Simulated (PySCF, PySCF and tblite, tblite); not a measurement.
# C4H11NP2: a scan of pyramidal angle, part 2 of 2

PySCF and tblite. Atoms count from 0.

## 9. Shieldings, coordinate held at 42: B3LYP/pcSseg-1

What the job is given:

```
{"job": {"kind": "nmr", "xc": "B3LYP", "basis": "pcSseg-1", "every": 1, "pop": false}, "charge": 0, "multiplicity": 1}
N      0.727729     2.485226     0.511088
P      0.379577     1.106021    -0.453921
C      1.438796    -0.232547     0.258589
C      1.042343    -1.566810    -0.356429
P     -0.673991    -2.166472     0.038352
C     -1.676193    -0.725193    -0.577752
C     -1.340035     0.627979     0.031765
H      0.128160     3.252473     0.221206
H      1.692229     2.763946     0.355430
H      2.472555     0.010393    -0.008460
H      1.367115    -0.262981     1.353215
H      1.108903    -1.513455    -1.448738
H      1.731148    -2.352394    -0.026836
H     -0.653520    -1.747912     1.378229
H     -2.726796    -0.972035    -0.389232
H     -1.539741    -0.693943    -1.664385
H     -2.005167     1.397190    -0.374285
H     -1.460910     0.613325     1.122363
```

The log of the run:

```text
coarse grid: 15480 points
cycle   1  E = -896.3652753700  dE =  7.085e-01  |g| = 5.519e-01  |ddm| = 3.973e+00
cycle   2  E = -896.3122001560  dE =  5.308e-02  |g| = 7.266e-01  |ddm| = 1.148e+00
cycle   3  E = -896.4380080192  dE = -1.258e-01  |g| = 5.330e-02  |ddm| = 6.874e-01
cycle   4  E = -896.4387375510  dE = -7.295e-04  |g| = 1.237e-02  |ddm| = 9.463e-02
cycle   5  E = -896.4387746353  dE = -3.708e-05  |g| = 4.164e-03  |ddm| = 2.299e-02
cycle   6  E = -896.4387781231  dE = -3.488e-06  |g| = 1.147e-03  |ddm| = 5.615e-03
final grid: 138768 points
cycle   7  E = -896.4862991599  dE = -3.449e-05  |g| = 6.717e-03  |ddm| = 3.132e-02
cycle   8  E = -896.4862892454  dE =  9.914e-06  |g| = 9.144e-03  |ddm| = 1.462e-02
cycle   9  E = -896.4863103147  dE = -2.107e-05  |g| = 7.349e-04  |ddm| = 8.964e-03
cycle  10  E = -896.4863104350  dE = -1.203e-07  |g| = 2.323e-04  |ddm| = 1.251e-03
cycle  11  E = -896.4863104455  dE = -1.050e-08  |g| = 8.451e-05  |ddm| = 2.998e-04
cycle  12  E = -896.4863104469  dE = -1.426e-09  |g| = 2.030e-05  |ddm| = 1.089e-04
cycle  13  E = -896.4863104470  dE = -1.019e-10  |g| = 3.250e-06  |ddm| = 3.190e-05
converged SCF energy = -896.4863104470

GIAO shielding tensors (ppm)
atom      isotropic    diamagn.    paramagn.     s11        s22        s33       span
  0 N      227.654     317.210     -89.557    177.663    233.442    271.856     94.194
  1 P      235.356     966.541    -731.185    134.188    220.327    351.552    217.364
  2 C      144.360     252.931    -108.570    129.668    148.811    154.601     24.933
  3 C      160.468     250.659     -90.191    151.686    161.104    168.615     16.928
  4 P      363.022     964.856    -601.834    331.681    355.486    401.901     70.220
  5 C      160.485     250.662     -90.177    151.686    161.111    168.657     16.971
  6 C      144.300     252.925    -108.626    129.573    148.773    154.553     24.980
  7 H       31.702      30.804       0.898     23.991     29.567     41.546     17.555
  8 H       31.702      30.810       0.892     23.993     29.587     41.527     17.534
  9 H       29.626      31.490      -1.864     24.973     28.243     35.662     10.688
 10 H       29.794      32.344      -2.550     26.702     28.680     34.002      7.299
 11 H       29.997      30.843      -0.846     26.813     28.235     34.942      8.128
 12 H       29.868      29.303       0.564     23.799     28.276     37.528     13.729
 13 H       28.762      30.884      -2.122     26.817     27.106     32.363      5.545
 14 H       29.869      29.302       0.567     23.800     28.276     37.530     13.730
 15 H       29.997      30.842      -0.845     26.811     28.236     34.943      8.132
 16 H       29.625      31.490      -1.865     24.974     28.248     35.652     10.678
 17 H       29.794      32.340      -2.546     26.703     28.679     34.001      7.297
```

Wall time 45 s (1 thread of Arm Neoverse N1, shared host); peak memory 0.87 GiB.

Key values: HOMO -5.24 eV, LUMO 0.53 eV; dipole 1.66 D.

## 10. Shieldings, coordinate held at -48.1: B3LYP/pcSseg-1

What the job is given:

```
{"job": {"kind": "nmr", "xc": "B3LYP", "basis": "pcSseg-1", "every": 1, "pop": false}, "charge": 0, "multiplicity": 1}
N      0.469088     1.957431    -0.661855
P      0.324144     1.342632     0.925521
C      1.311445    -0.249038     0.816699
C      1.137364    -1.130015    -0.411906
P     -0.562843    -1.826207    -0.691002
C     -1.556307    -0.266272    -0.558803
C     -1.351577     0.547730     0.708849
H      0.875492     1.321197    -1.337446
H      0.971603     2.835695    -0.687364
H      2.367915     0.032044     0.909656
H      1.052044    -0.816147     1.715728
H      1.430330    -0.609972    -1.331266
H      1.808387    -1.992565    -0.325041
H     -0.748482    -2.211888     0.645657
H     -2.607578    -0.567429    -0.631348
H     -1.338864     0.343673    -1.440511
H     -2.075197     1.369907     0.721976
H     -1.540759    -0.064283     1.596402
```

The log of the run:

```text
coarse grid: 15480 points
cycle   1  E = -896.3678641255  dE =  7.005e-01  |g| = 5.748e-01  |ddm| = 3.892e+00
cycle   2  E = -896.2915738891  dE =  7.629e-02  |g| = 8.050e-01  |ddm| = 1.203e+00
cycle   3  E = -896.4459858112  dE = -1.544e-01  |g| = 7.126e-02  |ddm| = 7.729e-01
cycle   4  E = -896.4472841670  dE = -1.298e-03  |g| = 1.672e-02  |ddm| = 1.171e-01
cycle   5  E = -896.4473348056  dE = -5.064e-05  |g| = 9.374e-03  |ddm| = 2.989e-02
cycle   6  E = -896.4473562120  dE = -2.141e-05  |g| = 2.130e-03  |ddm| = 1.110e-02
cycle   7  E = -896.4473571224  dE = -9.104e-07  |g| = 6.119e-04  |ddm| = 2.532e-03
final grid: 138768 points
cycle   8  E = -896.4955919019  dE = -4.849e-05  |g| = 5.918e-03  |ddm| = 3.693e-02
cycle   9  E = -896.4955857933  dE =  6.109e-06  |g| = 7.800e-03  |ddm| = 1.204e-02
cycle  10  E = -896.4955999859  dE = -1.419e-05  |g| = 9.063e-04  |ddm| = 7.201e-03
cycle  11  E = -896.4956001796  dE = -1.937e-07  |g| = 1.432e-04  |ddm| = 1.293e-03
cycle  12  E = -896.4956001834  dE = -3.833e-09  |g| = 7.145e-05  |ddm| = 2.346e-04
cycle  13  E = -896.4956001846  dE = -1.218e-09  |g| = 1.812e-05  |ddm| = 8.392e-05
cycle  14  E = -896.4956001847  dE = -6.844e-11  |g| = 5.157e-06  |ddm| = 2.193e-05
converged SCF energy = -896.4956001847

GIAO shielding tensors (ppm)
atom      isotropic    diamagn.    paramagn.     s11        s22        s33       span
  0 N      246.672     318.363     -71.692    221.010    248.109    270.895     49.885
  1 P      309.957     964.877    -654.920    243.427    287.248    399.196    155.769
  2 C      146.360     251.002    -104.642    131.988    144.142    162.950     30.962
  3 C      166.350     250.896     -84.546    151.896    166.073    181.082     29.186
  4 P      366.392     965.262    -598.870    326.377    369.733    403.065     76.687
  5 C      167.127     250.432     -83.304    154.143    168.676    178.563     24.420
  6 C      143.217     251.394    -108.177    126.017    140.043    163.590     37.574
  7 H       30.459      34.119      -3.660     22.514     29.599     39.264     16.750
  8 H       30.884      30.332       0.552     22.754     26.148     43.749     20.995
  9 H       29.810      30.685      -0.875     24.813     28.094     36.523     11.710
 10 H       30.295      32.062      -1.766     27.012     28.870     35.004      7.993
 11 H       30.186      32.294      -2.108     26.609     29.615     34.334      7.725
 12 H       30.134      29.836       0.298     24.256     28.255     37.891     13.636
 13 H       28.608      31.129      -2.521     26.270     27.197     32.357      6.087
 14 H       30.320      29.675       0.646     24.252     28.384     38.325     14.073
 15 H       29.465      31.660      -2.195     25.541     29.831     33.024      7.483
 16 H       29.755      30.427      -0.673     24.970     27.988     36.306     11.336
 17 H       30.561      32.131      -1.570     27.271     29.287     35.124      7.853
```

Wall time 46 s (1 thread of Arm Neoverse N1, shared host); peak memory 0.85 GiB.

Key values: HOMO -6.20 eV, LUMO 0.35 eV; dipole 1.34 D.

## 11. Shieldings, coordinate held at -27.7: B3LYP/pcSseg-1

What the job is given:

```
{"job": {"kind": "nmr", "xc": "B3LYP", "basis": "pcSseg-1", "every": 1, "pop": false}, "charge": 0, "multiplicity": 1}
N      0.605214     2.514986    -0.335194
P      0.293619     1.178379     0.650754
C      1.403294    -0.320013     0.655535
C      1.109213    -1.375034    -0.411243
P     -0.624662    -2.066054    -0.401586
C     -1.649420    -0.514788    -0.580226
C     -1.428458     0.549879     0.496951
H      0.682099     2.432980    -1.352801
H      1.405999     3.006602     0.036955
H      2.434274     0.036538     0.585294
H      1.244256    -0.727278     1.654408
H      1.281716    -0.969697    -1.415148
H      1.779337    -2.234626    -0.294264
H     -0.727950    -2.120253     0.995904
H     -2.695089    -0.843866    -0.579549
H     -1.441472    -0.106858    -1.575792
H     -2.065444     1.422202     0.334852
H     -1.635480     0.138608     1.486648
```

The log of the run:

```text
coarse grid: 15480 points
cycle   1  E = -896.3486504511  dE =  7.046e-01  |g| = 5.304e-01  |ddm| = 3.930e+00
cycle   2  E = -896.3126871096  dE =  3.596e-02  |g| = 6.677e-01  |ddm| = 1.217e+00
cycle   3  E = -896.4186797971  dE = -1.060e-01  |g| = 7.044e-02  |ddm| = 6.176e-01
cycle   4  E = -896.4198898457  dE = -1.210e-03  |g| = 2.000e-02  |ddm| = 1.448e-01
cycle   5  E = -896.4199665657  dE = -7.672e-05  |g| = 1.011e-02  |ddm| = 3.974e-02
cycle   6  E = -896.4199914213  dE = -2.486e-05  |g| = 2.514e-03  |ddm| = 1.307e-02
cycle   7  E = -896.4199927246  dE = -1.303e-06  |g| = 7.094e-04  |ddm| = 3.185e-03
final grid: 138768 points
cycle   8  E = -896.4679129383  dE = -3.426e-05  |g| = 6.828e-03  |ddm| = 2.858e-02
cycle   9  E = -896.4679045320  dE =  8.406e-06  |g| = 9.163e-03  |ddm| = 1.377e-02
cycle  10  E = -896.4679236794  dE = -1.915e-05  |g| = 7.565e-04  |ddm| = 8.092e-03
cycle  11  E = -896.4679237980  dE = -1.186e-07  |g| = 2.263e-04  |ddm| = 1.073e-03
cycle  12  E = -896.4679238092  dE = -1.115e-08  |g| = 8.298e-05  |ddm| = 3.357e-04
cycle  13  E = -896.4679238108  dE = -1.591e-09  |g| = 2.510e-05  |ddm| = 1.148e-04
cycle  14  E = -896.4679238109  dE = -1.446e-10  |g| = 4.739e-06  |ddm| = 2.666e-05
converged SCF energy = -896.4679238109

GIAO shielding tensors (ppm)
atom      isotropic    diamagn.    paramagn.     s11        s22        s33       span
  0 N      231.794     317.261     -85.467    194.355    239.589    261.439     67.084
  1 P      300.281     966.197    -665.916    217.193    278.865    404.784    187.591
  2 C      137.109     253.918    -116.809    114.680    143.098    153.547     38.867
  3 C      161.923     250.119     -88.196    148.749    160.870    176.150     27.400
  4 P      359.084     964.978    -605.894    320.580    357.047    399.623     79.043
  5 C      161.034     250.140     -89.106    147.492    160.079    175.531     28.038
  6 C      143.881     251.490    -107.609    127.868    146.697    157.078     29.210
  7 H       29.206      32.194      -2.988     20.941     26.968     39.709     18.767
  8 H       30.029      30.441      -0.412     21.284     27.382     41.422     20.138
  9 H       29.314      31.712      -2.398     25.482     27.849     34.611      9.129
 10 H       29.515      32.665      -3.150     26.214     28.970     33.361      7.147
 11 H       30.322      31.851      -1.528     27.293     29.068     34.606      7.313
 12 H       30.180      29.618       0.562     24.574     28.392     37.573     12.999
 13 H       28.758      31.251      -2.493     26.556     27.515     32.203      5.647
 14 H       30.126      29.416       0.710     24.595     28.348     37.434     12.839
 15 H       30.366      31.713      -1.346     27.327     29.258     34.514      7.187
 16 H       29.104      30.185      -1.081     25.025     27.354     34.934      9.910
 17 H       29.301      31.691      -2.390     25.293     28.724     33.886      8.593
```

It took 46 s on 1 thread of Arm Neoverse N1, shared host; peak memory 0.85 GiB.

Key values: HOMO -4.93 eV, LUMO 0.17 eV; dipole 1.76 D.

## 12. Shieldings, coordinate held at 28.3: B3LYP/pcSseg-1

What the job is given:

```
{"job": {"kind": "nmr", "xc": "B3LYP", "basis": "pcSseg-1", "every": 1, "pop": false}, "charge": 0, "multiplicity": 1}
N      0.765510     2.598167     0.499791
P      0.337630     1.050349    -0.146750
C      1.512109    -0.299255     0.344218
C      1.043814    -1.563164    -0.362383
P     -0.673087    -2.146862     0.066957
C     -1.676930    -0.717854    -0.583340
C     -1.449633     0.620960     0.103715
H      0.149595     3.277978     0.062829
H      1.717688     2.787921     0.200115
H      2.479264     0.030424    -0.046641
H      1.622430    -0.477627     1.423622
H      1.055020    -1.417065    -1.447502
H      1.728031    -2.387715    -0.136042
H     -0.639314    -1.690829     1.394941
H     -2.730987    -1.002295    -0.498219
H     -1.444270    -0.640665    -1.650515
H     -1.992847     1.419801    -0.409715
H     -1.798828     0.585596     1.145792
```

The log of the run:

```text
coarse grid: 15480 points
cycle   1  E = -896.3384633055  dE =  7.126e-01  |g| = 5.305e-01  |ddm| = 4.041e+00
cycle   2  E = -896.2971330261  dE =  4.133e-02  |g| = 6.795e-01  |ddm| = 1.139e+00
cycle   3  E = -896.4068796052  dE = -1.097e-01  |g| = 5.151e-02  |ddm| = 6.351e-01
cycle   4  E = -896.4075486804  dE = -6.691e-04  |g| = 1.375e-02  |ddm| = 9.040e-02
cycle   5  E = -896.4075929124  dE = -4.423e-05  |g| = 4.977e-03  |ddm| = 2.368e-02
cycle   6  E = -896.4075977701  dE = -4.858e-06  |g| = 1.446e-03  |ddm| = 5.215e-03
final grid: 138768 points
cycle   7  E = -896.4555138651  dE = -3.451e-05  |g| = 6.298e-03  |ddm| = 2.620e-02
cycle   8  E = -896.4555071618  dE =  6.703e-06  |g| = 8.392e-03  |ddm| = 1.478e-02
cycle   9  E = -896.4555230243  dE = -1.586e-05  |g| = 6.035e-04  |ddm| = 8.028e-03
cycle  10  E = -896.4555230951  dE = -7.085e-08  |g| = 1.885e-04  |ddm| = 8.755e-04
cycle  11  E = -896.4555231022  dE = -7.056e-09  |g| = 7.740e-05  |ddm| = 3.280e-04
cycle  12  E = -896.4555231036  dE = -1.397e-09  |g| = 2.205e-05  |ddm| = 1.307e-04
cycle  13  E = -896.4555231037  dE = -1.162e-10  |g| = 3.940e-06  |ddm| = 2.765e-05
converged SCF energy = -896.4555231037

GIAO shielding tensors (ppm)
atom      isotropic    diamagn.    paramagn.     s11        s22        s33       span
  0 N      228.723     317.131     -88.408    170.527    225.000    290.642    120.115
  1 P      222.974     968.178    -745.204    120.072    210.334    338.514    218.442
  2 C      144.961     252.121    -107.160    132.912    140.401    161.570     28.658
  3 C      158.776     250.605     -91.829    149.591    159.310    167.427     17.836
  4 P      363.056     965.102    -602.045    326.122    354.187    408.859     82.737
  5 C      158.812     250.615     -91.803    149.612    159.321    167.504     17.892
  6 C      144.933     252.120    -107.186    132.868    140.395    161.537     28.670
  7 H       31.797      31.040       0.756     23.907     30.386     41.097     17.190
  8 H       31.800      31.039       0.761     23.919     30.399     41.082     17.163
  9 H       29.414      31.493      -2.079     24.830     27.441     35.970     11.140
 10 H       28.877      31.329      -2.452     25.745     26.952     33.936      8.191
 11 H       29.612      31.235      -1.623     27.043     27.602     34.190      7.147
 12 H       29.838      29.304       0.534     23.903     28.204     37.407     13.504
 13 H       29.040      31.049      -2.009     27.211     27.637     32.273      5.061
 14 H       29.840      29.304       0.536     23.905     28.206     37.410     13.506
 15 H       29.611      31.236      -1.625     27.041     27.603     34.189      7.148
 16 H       29.414      31.493      -2.078     24.830     27.447     35.966     11.136
 17 H       28.878      31.327      -2.449     25.746     26.952     33.936      8.190
```

It took 44 s on 1 thread of Arm Neoverse N1, shared host; peak memory 0.87 GiB.

In short: HOMO -4.52 eV, LUMO 0.61 eV; dipole 1.29 D.

## 13. Shieldings, coordinate held at 50.1: B3LYP/pcSseg-1

What the job is given:

```
{"job": {"kind": "nmr", "xc": "B3LYP", "basis": "pcSseg-1", "every": 1, "pop": false}, "charge": 0, "multiplicity": 1}
N      0.693307     2.370604     0.515279
P      0.410543     1.149327    -0.668195
C      1.379965    -0.180039     0.193993
C      1.040518    -1.559095    -0.350347
P     -0.673618    -2.171104     0.023522
C     -1.672040    -0.721150    -0.571416
C     -1.254060     0.634878    -0.022414
H      0.103331     3.178593     0.332823
H      1.657758     2.688892     0.462661
H      2.444036     0.023640     0.030431
H      1.179731    -0.108281     1.267477
H      1.154349    -1.575757    -1.439806
H      1.729119    -2.307317     0.057446
H     -0.659183    -1.766830     1.367781
H     -2.712409    -0.934260    -0.301416
H     -1.616305    -0.722829    -1.665695
H     -1.982182     1.392487    -0.333099
H     -1.210659     0.631052     1.071176
```

The log of the run:

```text
coarse grid: 15480 points
cycle   1  E = -896.3646598066  dE =  7.057e-01  |g| = 5.736e-01  |ddm| = 3.920e+00
cycle   2  E = -896.2928523357  dE =  7.181e-02  |g| = 7.901e-01  |ddm| = 1.195e+00
cycle   3  E = -896.4429263805  dE = -1.501e-01  |g| = 5.624e-02  |ddm| = 7.815e-01
cycle   4  E = -896.4437411163  dE = -8.147e-04  |g| = 1.366e-02  |ddm| = 1.081e-01
cycle   5  E = -896.4437812453  dE = -4.013e-05  |g| = 6.573e-03  |ddm| = 2.682e-02
cycle   6  E = -896.4437906444  dE = -9.399e-06  |g| = 2.438e-03  |ddm| = 9.857e-03
final grid: 138768 points
cycle   7  E = -896.4915233725  dE = -3.783e-05  |g| = 7.891e-03  |ddm| = 3.363e-02
cycle   8  E = -896.4915037454  dE =  1.963e-05  |g| = 1.168e-02  |ddm| = 1.842e-02
cycle   9  E = -896.4915392355  dE = -3.549e-05  |g| = 9.131e-04  |ddm| = 1.213e-02
cycle  10  E = -896.4915394095  dE = -1.740e-07  |g| = 2.951e-04  |ddm| = 1.371e-03
cycle  11  E = -896.4915394266  dE = -1.712e-08  |g| = 8.308e-05  |ddm| = 3.239e-04
cycle  12  E = -896.4915394280  dE = -1.407e-09  |g| = 1.971e-05  |ddm| = 1.147e-04
cycle  13  E = -896.4915394281  dE = -9.481e-11  |g| = 4.213e-06  |ddm| = 3.008e-05
converged SCF energy = -896.4915394281

GIAO shielding tensors (ppm)
atom      isotropic    diamagn.    paramagn.     s11        s22        s33       span
  0 N      224.485     317.377     -92.892    181.208    235.263    256.984     75.776
  1 P      267.163     966.188    -699.025    165.826    258.393    377.270    211.444
  2 C      137.455     252.371    -114.916    111.624    147.661    153.081     41.457
  3 C      161.072     250.485     -89.412    153.625    162.525    167.068     13.443
  4 P      360.935     964.641    -603.706    326.840    360.230    395.734     68.894
  5 C      161.001     250.470     -89.469    153.523    162.447    167.033     13.509
  6 C      137.339     252.349    -115.010    111.435    147.566    153.014     41.579
  7 H       31.673      31.145       0.528     24.128     28.972     41.918     17.790
  8 H       31.684      31.157       0.528     24.132     29.027     41.894     17.762
  9 H       29.392      31.523      -2.131     24.938     28.760     34.478      9.539
 10 H       30.176      32.880      -2.704     27.342     29.741     33.446      6.104
 11 H       30.187      30.558      -0.371     26.479     28.636     35.447      8.968
 12 H       29.933      29.326       0.606     23.902     28.336     37.560     13.657
 13 H       28.556      30.628      -2.072     26.515     26.730     32.423      5.908
 14 H       29.929      29.320       0.610     23.910     28.327     37.552     13.642
 15 H       30.180      30.541      -0.361     26.466     28.622     35.452      8.985
 16 H       29.381      31.505      -2.123     24.928     28.754     34.463      9.536
 17 H       30.174      32.868      -2.695     27.339     29.733     33.448      6.109
```

Run time: 45 s. Hardware: 1 thread of Arm Neoverse N1, shared host; peak memory 0.85 GiB.

Key values: HOMO -5.77 eV, LUMO 0.34 eV; dipole 1.92 D.

## 14. The scan in numbers

What the job is given:

```
{"job": {"smiles": "NP1CCPCC1", "charge": 0, "mult": 1, "motion": "pyramidal angle", "what": "phosphorus", "atoms": [1], "drives": [{"terms": [["t", [6, 0, 2, 1], 0.3333333333333333], ["t", [0, 2, 6, 1], 0.3333333333333333], ["t", [2, 6, 0, 1], 0.3333333333333333]], "values": [-1.3, -1, -0.7, -0.35, 0, 0.35, 0.7, 1, 1.3], "scaled": true}], "study": "scan", "seed": 771, "jobs": [{"kind": "nmr", "xc": "B3LYP", "basis": "pcSseg-1", "every": 1}], "xc": "B3LYP", "basis": "pcSseg-1", "kind": "scan"}, "charge": 0, "multiplicity": 1}
N      0.690178     2.369978     0.516402
P      0.408065     1.147929    -0.666394
C      1.380252    -0.181332     0.194282
C      1.040556    -1.560567    -0.350279
P     -0.674107    -2.171685     0.023683
C     -1.673151    -0.721559    -0.569829
C     -1.255967     0.633629    -0.018925
H      0.096251     3.175099     0.333814
H      1.653238     2.692190     0.461499
H      2.444252     0.022507     0.029127
H      1.181485    -0.110432     1.268245
H      1.155189    -1.578108    -1.439768
H      1.728463    -2.309103     0.058434
H     -0.657597    -1.766330     1.367268
H     -2.713528    -0.935790    -0.301006
H     -1.616418    -0.721071    -1.663976
H     -1.984159     1.391590    -0.328866
H     -1.211762     0.629370     1.074632
```

The log of the run:

```text
coordinate    xTB      DFT (kcal/mol)
   -53.80    5.384    8.550
   -48.10    2.689    0.000
   -40.60    5.644    1.255
   -27.70   24.763   18.801
     3.40   58.831   42.879
    28.30   28.198   26.521
    42.00    5.676    6.918
    50.10    0.000    3.335
    55.30    3.990    9.244
```

Shieldings (ppm) of atoms that vary much, hydrogens weighed ten times:

```csv
coordinate (°),DFT energy (kcal/mol),P1,H7,H8,N0,H17
-53.8,8.55,311.4,31.97,31.99,231.5,30.15
-48.1,0.00,310.0,30.46,30.88,246.7,30.56
-40.6,1.25,294.3,29.77,30.62,240.4,30.11
-27.7,18.80,300.3,29.21,30.03,231.8,29.30
3.4,42.88,366.0,28.73,28.89,235.1,27.97
28.3,26.52,223.0,31.80,31.80,228.7,28.88
42.0,6.92,235.4,31.70,31.70,227.7,29.79
50.1,3.33,267.2,31.67,31.68,224.5,30.17
55.3,9.24,301.9,31.60,31.61,218.8,30.22
```

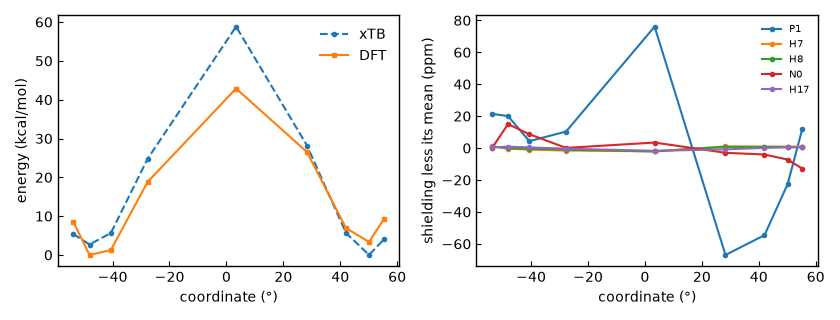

Energy and shieldings along the coordinate.

## 15. What came out

What follows sums up all 2 parts.

```
                   quantity                          value
energy range along the scan  DFT 42.88, xTB 58.83 kcal/mol
             range of σ(P1)             223.0 to 366.0 ppm
```

**Reading.** The DFT energy changes by 42.88 kcal/mol over the points computed, against kT of 0.59 kcal/mol at 298 K.
